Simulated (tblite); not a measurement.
## CH6ClFOSi2: geometry relaxation (part 1 of 2)

CH6ClFOSi2, SMILES CO[Si](F)([SiH3])Cl, computed with GFN2-xTB geometry optimisation, gas phase (tblite 0.8.0).

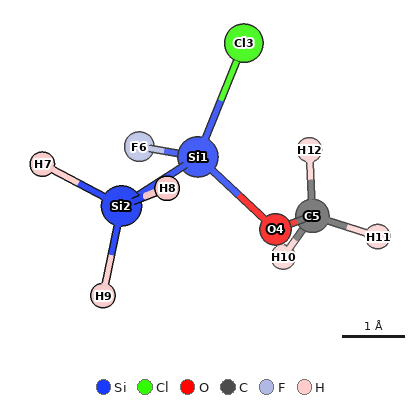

Figure 1. The starting structure (ball-and-stick view, seen at a tilt; atoms are numbered from 1 in the order of the input).

### The input
```
{"job": {"kind": "relax", "xc": "GFN2-xTB", "basis": "xTB"}, "charge": 0, "multiplicity": 1}
Si    -0.092475    -0.070662     0.499811
Si    -2.284656     0.084756     0.009435
Cl     0.194900    -1.699497     1.720035
O      0.705520    -0.246478    -1.030813
C      2.064274    -0.001663    -0.863326
F      0.428638     1.318371     1.304205
H     -3.003520     0.621718     1.147381
H     -2.763058    -1.278577    -0.278380
H     -2.532081     1.026605    -1.120289
H      2.276397     1.063524    -1.114496
H      2.622336    -0.591651    -1.620091
H      2.411996    -0.260896     0.160629
```

The first line tells a small driver script what to run in tblite; the rest is the geometry in Å.

Run as:
```bash
OMP_NUM_THREADS=1 python <driver script> task.json out
```

### Log
```
step      E/eV     max force
  0    -602.06921    3.137
  1    -602.28672    2.045
  2    -602.43031    1.821
  3    -602.48232    0.817
  4    -602.53047    0.598
  5    -602.55367    0.506
  6    -602.58609    0.574
  7    -602.60803    0.438
  8    -602.62435    0.274
  9    -602.63322    0.236
 10    -602.64009    0.210
 11    -602.64792    0.274
 12    -602.65833    0.318
 13    -602.66766    0.296
 14    -602.67239    0.149
 15    -602.67418    0.117
 16    -602.67561    0.114
 17    -602.67758    0.137
 18    -602.68009    0.150
 19    -602.68278    0.153
 20    -602.68529    0.179
 21    -602.68768    0.183
 22    -602.69011    0.161
 23    -602.69257    0.132
 24    -602.69483    0.160
 25    -602.69636    0.115
 26    -602.69715    0.065
 27    -602.69776    0.074
 28    -602.69855    0.105
 29    -602.69952    0.108
 30    -602.70053    0.082
 31    -602.70137    0.086
 32    -602.70210    0.087
 33    -602.70297    0.139
 34    -602.70413    0.158
 35    -602.70555    0.125
 36    -602.70719    0.130
 37    -602.70908    0.134
 38    -602.71115    0.152
 39    -602.71293    0.116
 40    -602.71389    0.083
 41    -602.71426    0.047
 42    -602.71445    0.027
 43    -602.71458    0.029
 44    -602.71467    0.031
 45    -602.71476    0.037
 46    -602.71485    0.026
 47    -602.71496    0.030
 48    -602.71509    0.033
 49    -602.71520    0.037
 50    -602.71532    0.035
 51    -602.71544    0.040
 52    -602.71557    0.038
 53    -602.71567    0.029
 54    -602.71576    0.037
 55    -602.71589    0.042
 56    -602.71615    0.057
 57    -602.71659    0.082
 58    -602.71712    0.079
 59    -602.71752    0.046
 60    -602.71772    0.040
 61    -602.71787    0.036
 62    -602.71818    0.059
 63    -602.71878    0.095
 64    -602.71945    0.111
 65    -602.72051    0.095
 66    -602.72118    0.072
 67    -602.72159    0.048
 68    -602.72179    0.056
 69    -602.72222    0.052
 70    -602.72251    0.048
 71    -602.72268    0.040
 72    -602.72295    0.042
 73    -602.72348    0.071
 74    -602.72385    0.086
 75    -602.72439    0.092
 76    -602.72472    0.057
 77    -602.72494    0.053
 78    -602.72521    0.050
 79    -602.72556    0.048
 80    -602.72601    0.051
 81    -602.72648    0.048
 82    -602.72681    0.051
 83    -602.72706    0.047
 84    -602.72729    0.071
 85    -602.72735    0.045
 86    -602.72772    0.029
 87    -602.72785    0.024
 88    -602.72797    0.024
 89    -602.72804    0.025
 90    -602.72817    0.032
 91    -602.72829    0.036
 92    -602.72846    0.040
 93    -602.72864    0.038
 94    -602.72883    0.033
 95    -602.72902    0.034
 96    -602.72926    0.053
 97    -602.72961    0.066
 98    -602.72999    0.061
 99    -602.73029    0.040
100    -602.73047    0.035
101    -602.73058    0.027
102    -602.73069    0.028
103    -602.73084    0.038
104    -602.73104    0.047
105    -602.73123    0.052
106    -602.73139    0.045
107    -602.73150    0.027
108    -602.73159    0.030
109    -602.73166    0.039
110    -602.73174    0.025
111    -602.73182    0.015
112    -602.73185    0.013
113    -602.73189    0.015
114    -602.73191    0.015
115    -602.73194    0.015
116    -602.73197    0.017
117    -602.73200    0.012
118    -602.73201    0.011
119    -602.73202    0.007
```

### Trajectory as extended XYZ (Å, eV, eV/Å), 25 frames, from step=0 to step=119
```
12
Properties=species:S:1:pos:R:3:forces:R:3 step=0 energy=-602.06921
Si   -0.0925   -0.0707    0.4998    0.3260   0.2660  -0.9220
Si   -2.2847    0.0848    0.0094   -0.3220   0.2280  -0.7430
Cl    0.1949   -1.6995    1.7200    0.3470   0.6240  -0.3170
O     0.7055   -0.2465   -1.0308   -1.0660   0.3970   2.9230
C     2.0643   -0.0017   -0.8633    1.3370   0.2180  -0.8540
F     0.4286    1.3184    1.3042   -0.1050  -1.4300  -0.7960
H    -3.0035    0.6217    1.1474   -0.2070   0.0360   0.2290
H    -2.7631   -1.2786   -0.2784   -0.1110   0.2390  -0.0210
H    -2.5321    1.0266   -1.1203   -0.0130  -0.3880   0.3000
H     2.2764    1.0635   -1.1145   -0.0590  -0.5080   0.4950
H     2.6223   -0.5917   -1.6201   -0.2200   0.0460   0.4880
H     2.4120   -0.2609    0.1606    0.0940   0.2710  -0.7820
12
Properties=species:S:1:pos:R:3:forces:R:3 step=5 energy=-602.55367
Si   -0.1514   -0.0832    0.4945    0.3270  -0.0750  -0.3200
Si   -2.3211    0.0966   -0.0159   -0.3310   0.0730  -0.1140
Cl    0.2388   -1.6356    1.6976    0.2120  -0.1330   0.2650
O     0.7148   -0.2057   -0.8764   -0.4010  -0.0370   0.1090
C     2.1000    0.0058   -0.8791    0.2610   0.0710   0.0310
F     0.4403    1.2155    1.2527    0.0820   0.0480   0.1620
H    -3.0185    0.6179    1.1533   -0.1580   0.0240   0.0720
H    -2.7876   -1.2570   -0.2880   -0.2440  -0.0340  -0.1020
H    -2.5475    1.0102   -1.1255   -0.1270   0.0150  -0.1370
H     2.2853    1.0589   -1.0863    0.1440   0.0220  -0.0520
H     2.6017   -0.6196   -1.6204   -0.2590   0.0230  -0.0250
H     2.4736   -0.2381    0.1076    0.4940   0.0030   0.1100
12
Properties=species:S:1:pos:R:3:forces:R:3 step=10 energy=-602.64009
Si   -0.1632   -0.1013    0.4949   -0.0310  -0.0980   0.1820
Si   -2.3744    0.1050   -0.0317    0.1400  -0.0490   0.0820
Cl    0.3089   -1.6308    1.7484   -0.0020   0.0990  -0.0240
O     0.7338   -0.1926   -0.8438    0.0910   0.0160   0.1080
C     2.1316    0.0140   -0.8642   -0.0110  -0.0130  -0.0720
F     0.4558    1.1810    1.2748   -0.0910   0.0450   0.1210
H    -3.0666    0.6208    1.1612   -0.0210  -0.0320  -0.1750
H    -2.8690   -1.2469   -0.3212   -0.1250   0.1360  -0.0420
H    -2.5938    1.0091   -1.1653   -0.0620  -0.0730   0.0700
H     2.3246    1.0607   -1.0923    0.0600   0.0380  -0.0620
H     2.5382   -0.6275   -1.6379    0.1310  -0.0360  -0.1420
H     2.6024   -0.2260    0.0911   -0.0790  -0.0330  -0.0470
12
Properties=species:S:1:pos:R:3:forces:R:3 step=15 energy=-602.67418
Si   -0.1468   -0.1147    0.5358   -0.0290   0.0570  -0.0120
Si   -2.3565    0.0935   -0.0288   -0.0350  -0.0110  -0.0320
Cl    0.3461   -1.6214    1.7885    0.0090  -0.0350   0.0630
O     0.7597   -0.1842   -0.8000   -0.0180   0.0590  -0.0210
C     2.1556    0.0128   -0.8845   -0.0090  -0.0070  -0.0090
F     0.4198    1.1821    1.3352   -0.1010   0.0090   0.0580
H    -3.1039    0.6179    1.1180    0.0310   0.0190   0.0200
H    -2.9537   -1.2031   -0.3532    0.0350  -0.0430  -0.0030
H    -2.6327    0.9835   -1.1585    0.0950   0.0210   0.0040
H     2.3614    1.0589   -1.1196   -0.0400  -0.0260  -0.0150
H     2.5390   -0.6260   -1.6795    0.0010  -0.0010   0.0160
H     2.6403   -0.2338    0.0607    0.0620  -0.0410  -0.0690
12
Properties=species:S:1:pos:R:3:forces:R:3 step=20 energy=-602.68529
Si   -0.1526   -0.1106    0.5529    0.0430  -0.0920   0.0220
Si   -2.3602    0.0821   -0.0349    0.0400   0.0060   0.0190
Cl    0.3584   -1.6175    1.8189   -0.0230   0.0870  -0.0720
O     0.7602   -0.1551   -0.7815    0.0160  -0.0590   0.0760
C     2.1584    0.0090   -0.8990    0.0100   0.0130   0.0050
F     0.3539    1.1882    1.3865   -0.0510   0.0030   0.0060
H    -3.1006    0.6248    1.1092    0.0070  -0.0100  -0.0010
H    -2.9656   -1.2096   -0.3664    0.0410  -0.0120   0.0030
H    -2.5977    0.9880   -1.1588    0.0530   0.0150  -0.0310
H     2.3604    1.0524   -1.1379    0.0700   0.0350  -0.0080
H     2.5359   -0.6303   -1.6966   -0.1610  -0.0110  -0.0790
H     2.6776   -0.2558    0.0217   -0.0450   0.0260   0.0600
12
Properties=species:S:1:pos:R:3:forces:R:3 step=25 energy=-602.69636
Si   -0.1558   -0.1182    0.5763   -0.0370   0.0580   0.0360
Si   -2.3508    0.0739   -0.0408    0.0310   0.0120  -0.0080
Cl    0.3689   -1.6001    1.8393    0.0370  -0.0900   0.0620
O     0.7690   -0.1391   -0.7432    0.0000   0.0530  -0.0300
C     2.1624    0.0084   -0.9123   -0.0510  -0.0080   0.0100
F     0.2640    1.1928    1.4394    0.0200   0.0100  -0.0290
H    -3.0926    0.6272    1.0986   -0.0120  -0.0250  -0.0350
H    -2.9576   -1.2179   -0.3775    0.0360   0.0400   0.0000
H    -2.5376    0.9938   -1.1658    0.0050  -0.0310  -0.0050
H     2.3805    1.0501   -1.1575    0.0060  -0.0430   0.0230
H     2.4744   -0.6354   -1.7359   -0.0280   0.0180   0.0210
H     2.7034   -0.2700   -0.0066   -0.0060   0.0050  -0.0450
12
Properties=species:S:1:pos:R:3:forces:R:3 step=30 energy=-602.70053
Si   -0.1546   -0.1187    0.6029    0.0460  -0.0410   0.0160
Si   -2.3353    0.0745   -0.0446   -0.0260   0.0090  -0.0130
Cl    0.3856   -1.6113    1.8616    0.0100   0.0560  -0.0400
O     0.7611   -0.1122   -0.7241   -0.0480   0.0120   0.0430
C     2.1504    0.0066   -0.9178    0.0360   0.0170  -0.0170
F     0.2351    1.2030    1.4585    0.0600   0.0160   0.0420
H    -3.0985    0.6206    1.0813   -0.0250   0.0120  -0.0010
H    -2.9451   -1.2103   -0.3863    0.0160  -0.0360  -0.0230
H    -2.5114    0.9868   -1.1758    0.0110  -0.0050  -0.0150
H     2.3927    1.0413   -1.1606   -0.0310   0.0570  -0.0170
H     2.4356   -0.6351   -1.7510   -0.0220  -0.0300  -0.0130
H     2.7125   -0.2797   -0.0299   -0.0280  -0.0660   0.0390
12
Properties=species:S:1:pos:R:3:forces:R:3 step=35 energy=-602.70555
Si   -0.1495   -0.1128    0.6349   -0.0540   0.1130  -0.0110
Si   -2.3230    0.0780   -0.0500    0.0120  -0.0410   0.0290
Cl    0.4085   -1.6125    1.8679    0.0270   0.0300   0.0030
O     0.7426   -0.0784   -0.7047    0.0530  -0.0240  -0.0430
C     2.1343    0.0092   -0.9208   -0.0800  -0.0450   0.0240
F     0.2504    1.2149    1.4819    0.0250  -0.0550   0.0580
H    -3.1137    0.6166    1.0626   -0.0110   0.0080  -0.0380
H    -2.9066   -1.2190   -0.4013    0.0090   0.0010  -0.0140
H    -2.4782    0.9776   -1.1951    0.0040  -0.0050   0.0110
H     2.3864    1.0453   -1.1610    0.0260  -0.0940   0.0320
H     2.3841   -0.6412   -1.7610    0.0000   0.0580   0.0050
H     2.6928   -0.3122   -0.0394   -0.0110   0.0530  -0.0550
12
Properties=species:S:1:pos:R:3:forces:R:3 step=40 energy=-602.71389
Si   -0.1465   -0.0715    0.7059    0.0250  -0.0470  -0.0040
Si   -2.2956    0.0673   -0.0586   -0.0040   0.0170  -0.0190
Cl    0.4754   -1.5862    1.8968   -0.0180   0.0410  -0.0200
O     0.7152   -0.0116   -0.6523   -0.0810   0.0030  -0.0160
C     2.0908   -0.0010   -0.9351    0.0240   0.0110  -0.0120
F     0.2478    1.2247    1.5976    0.0070   0.0100   0.0170
H    -3.1546    0.6140    0.9960   -0.0160  -0.0060  -0.0100
H    -2.8443   -1.2339   -0.4493    0.0150  -0.0120   0.0230
H    -2.3942    0.9514   -1.2235   -0.0080   0.0020   0.0210
H     2.3970    1.0204   -1.1654    0.0260   0.0120   0.0220
H     2.2635   -0.6354   -1.8044    0.0020  -0.0190  -0.0200
H     2.6736   -0.3726   -0.0935    0.0280  -0.0130   0.0190
12
Properties=species:S:1:pos:R:3:forces:R:3 step=45 energy=-602.71476
Si   -0.1458   -0.0695    0.6968    0.0020  -0.0050  -0.0050
Si   -2.2977    0.0695   -0.0576   -0.0090   0.0090   0.0040
Cl    0.4686   -1.5838    1.8874   -0.0020   0.0060   0.0000
O     0.7076   -0.0182   -0.6680    0.0350   0.0080   0.0080
C     2.0901   -0.0011   -0.9322   -0.0020  -0.0080  -0.0080
F     0.2688    1.2228    1.5870   -0.0050   0.0020  -0.0060
H    -3.1574    0.6130    0.9982   -0.0100  -0.0080  -0.0060
H    -2.8379   -1.2375   -0.4404    0.0060  -0.0080   0.0130
H    -2.4058    0.9541   -1.2196   -0.0070   0.0080  -0.0010
H     2.3960    1.0224   -1.1556    0.0080  -0.0100   0.0110
H     2.2762   -0.6361   -1.7994    0.0000   0.0130   0.0040
H     2.6656   -0.3701   -0.0824   -0.0150  -0.0060  -0.0150
12
Properties=species:S:1:pos:R:3:forces:R:3 step=50 energy=-602.71532
Si   -0.1448   -0.0666    0.7007   -0.0130   0.0240   0.0030
Si   -2.2968    0.0714   -0.0591    0.0100  -0.0130   0.0060
Cl    0.4738   -1.5778    1.8926   -0.0020  -0.0020  -0.0080
O     0.7100   -0.0057   -0.6625   -0.0130  -0.0030  -0.0060
C     2.0895   -0.0031   -0.9365    0.0010   0.0030   0.0210
F     0.2620    1.2244    1.5971   -0.0060   0.0030  -0.0120
H    -3.1707    0.6081    0.9878    0.0010   0.0030   0.0070
H    -2.8261   -1.2430   -0.4339    0.0030   0.0060  -0.0050
H    -2.4021    0.9572   -1.2212   -0.0090  -0.0090   0.0030
H     2.4069    1.0188   -1.1488    0.0110   0.0000  -0.0150
H     2.2633   -0.6333   -1.8095    0.0010   0.0200  -0.0020
H     2.6632   -0.3850   -0.0925    0.0160  -0.0310   0.0060
```

The GFN2-xTB geometry optimisation behind this (12 atoms in its input) took 2.5 s (wall time) on one thread of Intel Xeon Platinum 8488C. The host was shared with other jobs, which can slow a run.
